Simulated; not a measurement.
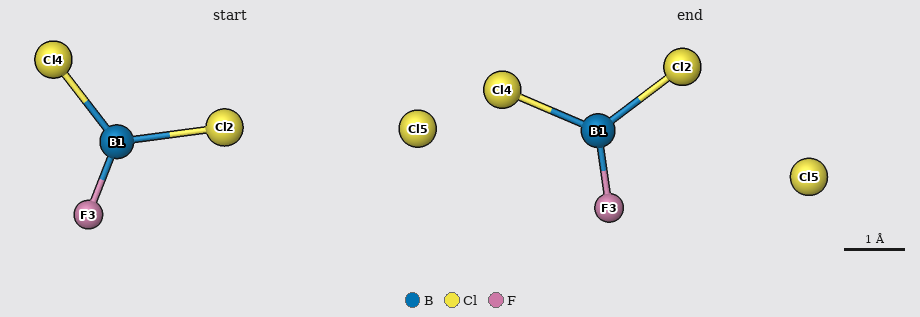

The structure of BCl3F (multiplicity 2) before (left) and after (right) a relaxation, at one scale.

The picture is a ball-and-stick view, seen at a tilt.

The run was meant to prepare an end point of a later path (reaction) calculation, from a guessed geometry; whether the relaxed structure still is that end point isn't judged here.

Theory: UKS PBE-D4/6-31G*.

Input file:
```yaml
crystal:
  periodic: [false, false, false]
  atoms:
    - { symbol: B, position_ang: [-0.050089, -0.002575, -0.073139] }
    - { symbol: Cl, position_ang: [-0.154718, -0.000127, 1.743365] }
    - { symbol: F, position_ang: [1.139804, 0.001302, -0.640112] }
    - { symbol: Cl, position_ang: [-1.510845, 0.001012, -1.028346] }
    - { symbol: Cl, position_ang: [0.108148, 0.000387, 4.968231] }
magnetization:
  spin_polarized: true
  initial_magnetization: 1
basis:
  gaussian: { orbitals: "6-31G*" }
hamiltonian:
  xc: pbe
  dispersion: d4
relax:
  f_tol: 0.03
  max_steps: 50
output:
  orbitals: {}
```

Command:
```bash
dft run input.yaml --threads 4 --pin off --max-ram 5120MiB --backend cpu --events-out ev --progress --plain --runs-dir out
```

Summarise the run.

Answer. The energy falls by 0.258 eV in 10 geometry steps. Largest force component: 1.1 eV/Å at the start, 0.0039 eV/Å at the end. The largest move after the best rigid fit is that of Cl5, 1.41 Å. By element the largest moves are Cl 1.41 Å, F 1.02 Å, B 0.40 Å. Among the contacts that change: Cl2–Cl5 3.236 → 2.817 Å, B1–Cl2 1.820 → 1.774 Å.

Limits of the set-up: the start holds two separate molecules, 3.2 Å apart at their closest, whose relative position is a soft coordinate.

Time and hardware: the PBE-D4/6-31G* relaxation behind this (5 atoms in its input) took 23 s on 4 threads of Arm Neoverse V2, with a peak memory of 0.19 GiB. The host was shared, and the program was a development build.
